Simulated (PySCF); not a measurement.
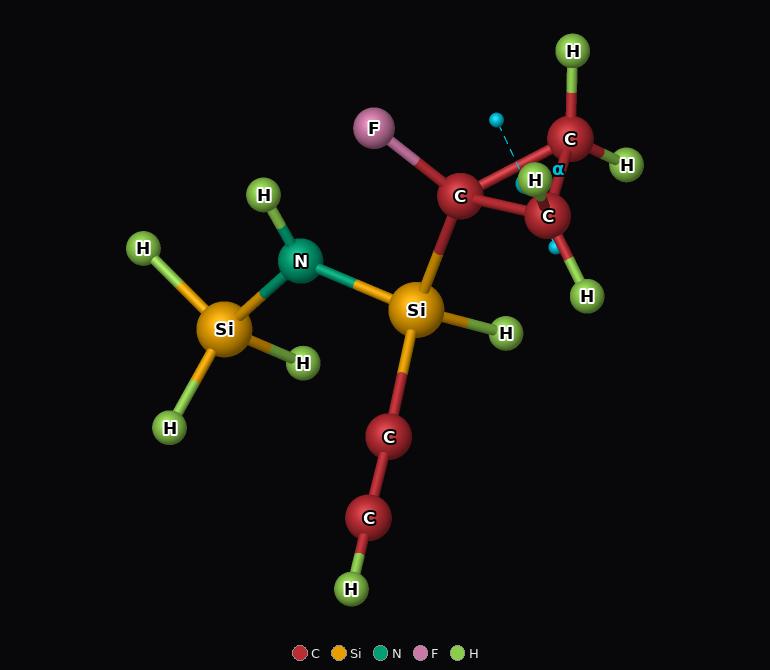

The small points mark where nucleus-independent chemical shifts (NICS) were computed: at the centre of each lettered ring and 1 Å above and below it. The geometry was computed by an optimisation with GFN2-xTB. No frequency run is at hand to confirm it as a minimum. Level of theory: GIAO PBE0/pcSseg-1 NMR shielding, non-relativistic, gas phase (PySCF 2.14.0).

Give NICS(0), NICS(1) and the out-of-plane component NICS(1)zz for each ring (means of the two sides).

```json
{"ring": "α", "members": "C3", "NICS(0)": "−39.8", "NICS(1)": "−8.3", "NICS(1)zz": "−19.9"}
```

Values in ppm.

The geometry is semi-empirical. Around Si such bond lengths and angles can be off by a tenth of an ångström or more and by several degrees, and values that hang on the shape move with them.

The PBE0/pcSseg-1 NMR shielding run behind this (19 atoms in its input) took 81 s of wall time on one thread of Arm Neoverse N1, with a peak memory of 1 GiB. The host was shared, so the time is rough.
